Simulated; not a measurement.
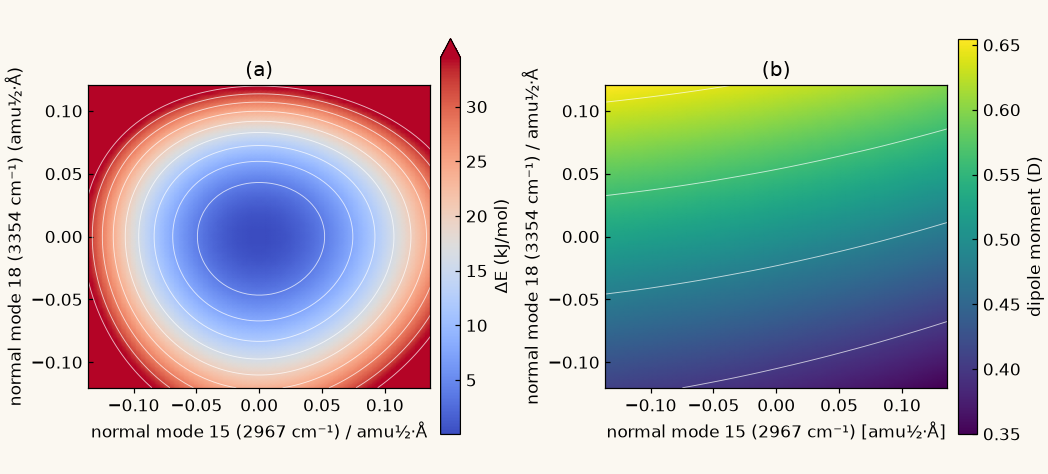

ZnMe(CCH) (C3H4Zn). First axis: normal mode 15 (2967 cm⁻¹). Second axis: normal mode 18 (3354 cm⁻¹). Nothing is relaxed (straight displacements along the two mass-weighted modes). Grid: 15 × 15 points. Points are written as (first, second). Energies are in kJ/mol, from the lowest grid point. Method: RKS SPW92 (LDA)/def2-TZVP.

Panel (a) is the energy; panel (b) is the computed dipole moment, in D.

In the figure: a smooth colour map with a few white contour lines, one colour for all values above the top of the scale. Between grid points the surface is interpolated.

**How does the dipole moment vary over the map, and what is it at the lowest grid point?**

Leaving out the highest fifth of the energies, it runs from 0.37 D at (0.078 amu½·Å, −0.120 amu½·Å) to 0.62 D at (−0.058 amu½·Å, 0.103 amu½·Å). At the lowest grid point, (0.000 amu½·Å, 0.000 amu½·Å), it is 0.50 D.

The run behind this (8 atoms in its input) took 8.5 min of wall time on one thread of Intel Xeon 6975P-C (Granite Rapids). The host was shared, and the program was a development build.
